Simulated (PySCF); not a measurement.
# Ce(CN)3: forces at shaken geometries

Aim: move all atoms of relaxed Ce(CN)3 at random and read energies and forces. The species was built from a template and needn't be a known compound.

Program: PySCF 2.14.0. Level of theory: PBE0, Ce lcecp-1-SVP with ECP47, C def2-SVP, N def2-SVP; scalar-relativistic core potentials, no spin–orbit coupling. These are calculated values, not measurements.

6 further runs of the same task are left out: 2 for a known fault of the program, 4 that didn't finish.

## (1) The system as given

7 atoms, charge 0, spin multiplicity 1.

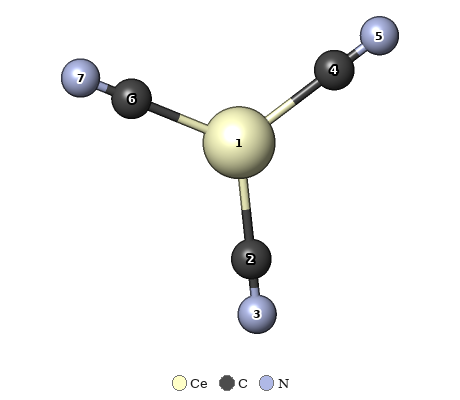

The structure; cerium light yellow, carbon dark grey, nitrogen light blue; atoms are numbered from 1 in the order of the file.

Coordinates:

```mol
C3CeN3
  3D, bonds by distance, orders not assigned

  7  6  0  0  0  0  0  0  0  0999 V2000
   -0.0000    0.0000    0.0000 Ce  0  0
    2.4613    0.0000   -0.0000 C   0  0
    3.6283    0.0000   -0.0000 N   0  0
   -1.2306    2.1315    0.0000 C   0  0
   -1.8142    3.1422    0.0000 N   0  0
   -1.2306   -2.1315   -0.0000 C   0  0
   -1.8141   -3.1422   -0.0000 N   0  0
  1  2  8  0
  1  4  8  0
  1  6  8  0
  2  3  8  0
  4  5  8  0
  6  7  8  0
M  END
```

Formal oxidation states: Ce +3. Each metal's 1 4f electrons lie in its core potential, so multiplicities, spins and levels count the valence alone. An earlier session relaxed this geometry at PBE0, Ce lcecp-1-SVP with ECP47, C def2-SVP, N def2-SVP (singlet, point group D3h).

Its energy there is -310.239919 Eh.

## (2) Atoms moved at random, σ = 0.15 Å

Input file run.py (the lines that set the calculation):

```python
mol = gto.M(atom='''
Ce     0.08381     0.00592    -0.29374
C      2.33158     0.01399     0.06246
N      3.74262    -0.23921     0.02396
C     -1.13747     2.24665     0.22988
N     -1.99755     2.95658     0.31452
C     -1.06364    -2.10817    -0.10590
N     -1.95936    -2.87576    -0.23118''',
    basis={'Ce': 'lcecp-1-SVP', 'C': 'def2-SVP', 'N': 'def2-SVP'},
    ecp={'Ce': 'lcecp-1-SVP'},
    charge=0, spin=0)
mf = dft.RKS(mol, xc='PBE0')
mf.grids.atom_grid = (50, 194)  # f atoms: unpruned, at least (60, 302)
mf = mf.density_fit()  # fitting sets: Ce AutoAux, C def2-universal-JKFIT, N def2-universal-JKFIT
mf.conv_tol = 1e-08; mf.max_cycle = 55
mf.kernel(dm0)  # dm0: the density of the relaxed state
```

Run with:

```sh
OMP_NUM_THREADS=2 python run.py
```

Standard output:

```text
init E= -309.476266530476
  HOMO = -0.520444052905383  LUMO = -0.35418540501064  gap/eV = 4.52413
cycle= 1 E= -310.067135719171  delta_E= -0.591  |g|= 0.444  |ddm|= 1.31
  HOMO = -0.274401315132266  LUMO = -0.139045156399597  gap/eV = 3.68323
cycle= 2 E= -310.06316995748  delta_E= 0.00397  |g|= 0.457  |ddm|= 0.94
  HOMO = -0.329528138166452  LUMO = -0.136277409184924  gap/eV = 5.25862
cycle= 3 E= -310.114270572023  delta_E= -0.0511  |g|= 0.236  |ddm|= 0.61
  HOMO = -0.332548391170619  LUMO = -0.141791042716904  gap/eV = 5.19077
cycle= 4 E= -310.125939743092  delta_E= -0.0117  |g|= 0.106  |ddm|= 0.207
  HOMO = -0.332678844381203  LUMO = -0.14643448318334  gap/eV = 5.06797
cycle= 5 E= -310.127822541657  delta_E= -0.00188  |g|= 0.0568  |ddm|= 0.098
  HOMO = -0.333255923058032  LUMO = -0.146542963494924  gap/eV = 5.08072
cycle= 6 E= -310.128560257036  delta_E= -0.000738  |g|= 0.0113  |ddm|= 0.0468
  HOMO = -0.333165178321864  LUMO = -0.146335008123524  gap/eV = 5.08391
cycle= 7 E= -310.128585074568  delta_E= -2.48e-05  |g|= 0.00723  |ddm|= 0.0137
  HOMO = -0.333011342117132  LUMO = -0.146214584515501  gap/eV = 5.08300
cycle= 8 E= -310.128596847602  delta_E= -1.18e-05  |g|= 0.00123  |ddm|= 0.00579
  HOMO = -0.333107021987818  LUMO = -0.146158795338712  gap/eV = 5.08712
cycle= 9 E= -310.128597229929  delta_E= -3.82e-07  |g|= 0.000318  |ddm|= 0.00149
  HOMO = -0.333086246097763  LUMO = -0.146200373331873  gap/eV = 5.08542
cycle= 10 E= -310.12859726419  delta_E= -3.43e-08  |g|= 8.22e-05  |ddm|= 0.000527
  HOMO = -0.333088525814513  LUMO = -0.14619090583839  gap/eV = 5.08574
cycle= 11 E= -310.128597266492  delta_E= -2.3e-09  |g|= 1.52e-05  |ddm|= 0.000117
  HOMO = -0.33308686908712  LUMO = -0.146192014085438  gap/eV = 5.08567
Extra cycle  E= -310.128597266265  delta_E= 2.27e-10  |g|= 3.63e-05  |ddm|= 4.07e-05
converged SCF energy = -310.128597266265
```

It took 5.9 s on 2 threads of Arm Neoverse V1, shared host.

Result: E = -310.128597 Eh (+3.029 eV from the relaxed state), HOMO -9.06 eV, LUMO -3.98 eV, Mulliken charge on Ce1 +1.39 e, largest force component 16.071 eV/Å. 

| atom | Fx | Fy | Fz (eV/Å) |
| --- | --- | --- | --- |
| Ce1 | -2.221 | 1.404 | -0.194 |
| C2 | 16.071 | -2.585 | -0.017 |
| N3 | -13.949 | 2.514 | 0.359 |
| C4 | 5.588 | -5.503 | -0.768 |
| N5 | -5.228 | 4.529 | 0.555 |
| C6 | -1.898 | -1.644 | -0.159 |
| N7 | 1.637 | 1.286 | 0.224 |

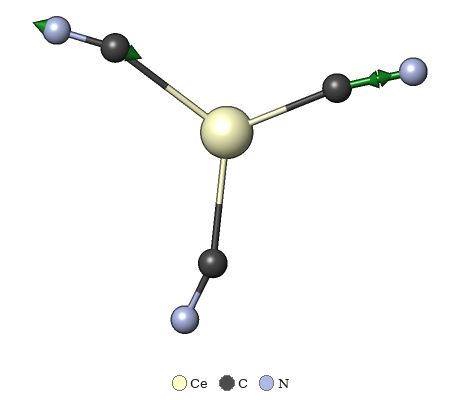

Forces as arrows, the longest for the largest force.

## (3) Atoms moved at random, σ = 0.15 Å

Input file run.py (the lines that set the calculation):

```python
mol = gto.M(atom='''
Ce     0.00068    -0.10124     0.28011
C      2.42313    -0.07684     0.11509
N      3.75952     0.25535    -0.27232
C     -1.24894     2.09914    -0.05649
N     -1.96320     3.24182    -0.18072
C     -1.20917    -2.43162     0.11750
N     -1.76202    -2.98660    -0.00317''',
    basis={'Ce': 'lcecp-1-SVP', 'C': 'def2-SVP', 'N': 'def2-SVP'},
    ecp={'Ce': 'lcecp-1-SVP'},
    charge=0, spin=0)
mf = dft.RKS(mol, xc='PBE0')
mf.grids.atom_grid = (50, 194)  # f atoms: unpruned, at least (60, 302)
mf = mf.density_fit()  # fitting sets: Ce AutoAux, C def2-universal-JKFIT, N def2-universal-JKFIT
mf.conv_tol = 1e-08; mf.max_cycle = 55
mf.kernel(dm0)  # dm0: the density of the relaxed state
```

Run with:

```sh
OMP_NUM_THREADS=2 python run.py
```

Standard output:

```text
init E= -309.14624060256
  HOMO = -0.379996406436351  LUMO = -0.341786925998347  gap/eV = 1.03973
cycle= 1 E= -309.193295206891  delta_E= -0.0471  |g|= 0.667  |ddm|= 1.78
  HOMO = -0.219346703199446  LUMO = -0.177062143203249  gap/eV = 1.15062
cycle= 2 E= -308.335987182367  delta_E= 0.857  |g|= 1.72  |ddm|= 2.07
  HOMO = -0.291988069776739  LUMO = -0.124033643731323  gap/eV = 4.57027
cycle= 3 E= -309.239903357266  delta_E= -0.904  |g|= 0.576  |ddm|= 1.76
  HOMO = -0.313957193888513  LUMO = -0.139163663783158  gap/eV = 4.75637
cycle= 4 E= -309.317291515282  delta_E= -0.0774  |g|= 0.18  |ddm|= 0.474
  HOMO = -0.320494195304244  LUMO = -0.148868482325793  gap/eV = 4.67017
cycle= 5 E= -309.324928824907  delta_E= -0.00764  |g|= 0.044  |ddm|= 0.231
  HOMO = -0.317504184303925  LUMO = -0.146766027234024  gap/eV = 4.64602
cycle= 6 E= -309.32488768555  delta_E= 4.11e-05  |g|= 0.0509  |ddm|= 0.0676
  HOMO = -0.317610166550656  LUMO = -0.145392934101025  gap/eV = 4.68627
cycle= 7 E= -309.325464056614  delta_E= -0.000576  |g|= 0.0144  |ddm|= 0.0377
  HOMO = -0.318207675769447  LUMO = -0.144877305669301  gap/eV = 4.71656
cycle= 8 E= -309.325511482148  delta_E= -4.74e-05  |g|= 0.00396  |ddm|= 0.00976
  HOMO = -0.317854694785359  LUMO = -0.144950223169691  gap/eV = 4.70497
cycle= 9 E= -309.325515405956  delta_E= -3.92e-06  |g|= 0.000742  |ddm|= 0.00283
  HOMO = -0.317876422161951  LUMO = -0.144990928576426  gap/eV = 4.70445
cycle= 10 E= -309.325515549541  delta_E= -1.44e-07  |g|= 0.00016  |ddm|= 0.000903
  HOMO = -0.317870641625096  LUMO = -0.144979383417433  gap/eV = 4.70461
cycle= 11 E= -309.325515558186  delta_E= -8.64e-09  |g|= 5.84e-05  |ddm|= 0.000244
  HOMO = -0.317876746147246  LUMO = -0.1449834300628  gap/eV = 4.70467
Extra cycle  E= -309.325515551435  delta_E= 6.75e-09  |g|= 0.000179  |ddm|= 0.00018
converged SCF energy = -309.325515551435
```

Run time: 5.9 s. Hardware: 2 threads of Arm Neoverse V1, shared host.

Read off: E = -309.325516 Eh (+24.882 eV from the relaxed state), HOMO -8.65 eV, LUMO -3.95 eV, Mulliken charge on Ce1 +1.47 e, largest force component 118.255 eV/Å. 

| atom | Fx | Fy | Fz (eV/Å) |
| --- | --- | --- | --- |
| Ce1 | -0.877 | -0.552 | -0.141 |
| C2 | 13.336 | 3.373 | -3.856 |
| N3 | -13.243 | -3.318 | 3.851 |
| C4 | -6.324 | 9.957 | -1.059 |
| N5 | 6.686 | -10.673 | 1.163 |
| C6 | 116.460 | 118.255 | 25.324 |
| N7 | -116.040 | -117.043 | -25.282 |

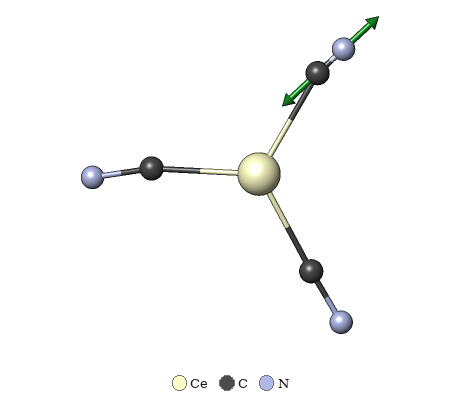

Forces as arrows, the longest for the largest force.

## (4) Atoms moved at random, σ = 0.03 Å

Input file run.py (the lines that set the calculation):

```python
mol = gto.M(atom='''
Ce    -0.00306    -0.03697    -0.05048
C      2.45233     0.02336     0.01754
N      3.64556     0.01081     0.00807
C     -1.24372     2.03644    -0.04331
N     -1.79861     3.13697    -0.00952
C     -1.23886    -2.11878     0.04722
N     -1.81364    -3.05183     0.03049''',
    basis={'Ce': 'lcecp-1-SVP', 'C': 'def2-SVP', 'N': 'def2-SVP'},
    ecp={'Ce': 'lcecp-1-SVP'},
    charge=0, spin=0)
mf = dft.RKS(mol, xc='PBE0')
mf.grids.atom_grid = (50, 194)  # f atoms: unpruned, at least (60, 302)
mf = mf.density_fit()  # fitting sets: Ce AutoAux, C def2-universal-JKFIT, N def2-universal-JKFIT
mf.conv_tol = 1e-08; mf.max_cycle = 55
mf.kernel(dm0)  # dm0: the density of the relaxed state
```

Run with:

```sh
OMP_NUM_THREADS=2 python run.py
```

Standard output:

```text
init E= -310.207184944194
  HOMO = -0.33399925357242  LUMO = -0.143082467257855  gap/eV = 5.19511
cycle= 1 E= -310.210160070977  delta_E= -0.00298  |g|= 0.127  |ddm|= 0.375
  HOMO = -0.324460178851323  LUMO = -0.130493880596537  gap/eV = 5.27809
cycle= 2 E= -310.208203381903  delta_E= 0.00196  |g|= 0.17  |ddm|= 0.337
  HOMO = -0.346337990472482  LUMO = -0.129784747620809  gap/eV = 5.89271
cycle= 3 E= -310.215246782312  delta_E= -0.00704  |g|= 0.066  |ddm|= 0.167
  HOMO = -0.347264545439838  LUMO = -0.131214085669738  gap/eV = 5.87903
cycle= 4 E= -310.216224209034  delta_E= -0.000977  |g|= 0.0144  |ddm|= 0.0556
  HOMO = -0.347959718211214  LUMO = -0.131179867324591  gap/eV = 5.89888
cycle= 5 E= -310.216252616006  delta_E= -2.84e-05  |g|= 0.00923  |ddm|= 0.0138
  HOMO = -0.348050588711172  LUMO = -0.131568692763178  gap/eV = 5.89077
cycle= 6 E= -310.216271739916  delta_E= -1.91e-05  |g|= 0.00113  |ddm|= 0.00738
  HOMO = -0.348109897604113  LUMO = -0.131397774712055  gap/eV = 5.89704
cycle= 7 E= -310.216272032073  delta_E= -2.92e-07  |g|= 0.000737  |ddm|= 0.00201
  HOMO = -0.348089395087808  LUMO = -0.1314177888477  gap/eV = 5.89593
cycle= 8 E= -310.216272147469  delta_E= -1.15e-07  |g|= 0.000318  |ddm|= 0.000709
  HOMO = -0.348077707352127  LUMO = -0.131429202284289  gap/eV = 5.89531
cycle= 9 E= -310.216272171648  delta_E= -2.42e-08  |g|= 6.09e-05  |ddm|= 0.000311
  HOMO = -0.34808205226107  LUMO = -0.131430590231035  gap/eV = 5.89539
cycle= 10 E= -310.216272172807  delta_E= -1.16e-09  |g|= 7.5e-06  |ddm|= 7.59e-05
  HOMO = -0.348080761376993  LUMO = -0.131429983076039  gap/eV = 5.89537
Extra cycle  E= -310.216272172798  delta_E= 8.7e-12  |g|= 1.12e-05  |ddm|= 2.06e-05
converged SCF energy = -310.216272172798
```

Run time: 5.7 s. Hardware: 2 threads of Arm Neoverse V1, shared host.

It gives: E = -310.216272 Eh (+0.643 eV from the relaxed state), HOMO -9.47 eV, LUMO -3.58 eV, Mulliken charge on Ce1 +1.46 e, largest force component 9.199 eV/Å. 

| atom | Fx | Fy | Fz (eV/Å) |
| --- | --- | --- | --- |
| Ce1 | 0.317 | 0.042 | -0.036 |
| C2 | 2.989 | -0.081 | -0.018 |
| N3 | -2.904 | 0.045 | 0.026 |
| C4 | -3.093 | 6.140 | 0.191 |
| N5 | 2.878 | -5.751 | -0.183 |
| C6 | 5.483 | 8.804 | 0.173 |
| N7 | -5.671 | -9.199 | -0.155 |

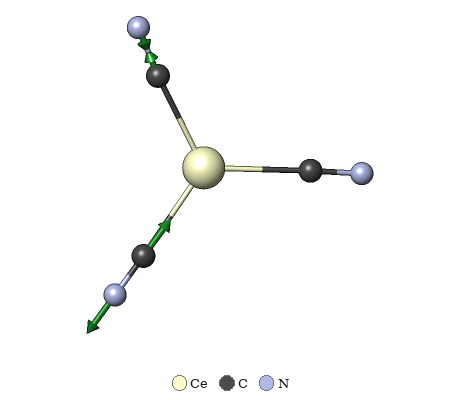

Forces as arrows, the longest for the largest force.

## (5) Results

| σ (Å) | energy rise (eV) | harmonic estimate −½ F·u (eV) | largest force component (eV/Å) |
| --- | --- | --- | --- |
| 0.15 | 3.029 | 2.356 | 16.07 |
| 0.15 | 24.882 | 30.724 | 118.25 |
| 0.03 | 0.643 | 0.659 | 9.20 |

Every displacement raises the energy. For a harmonic well the rise equals −½ F·u; the two differ by at most 23 % here (a move with σ = 0.15 Å), from anharmonicity, the grid and the small forces left at the relaxed point. These are double-zeta-type bases without diffuse functions. Spin–orbit coupling is left out.
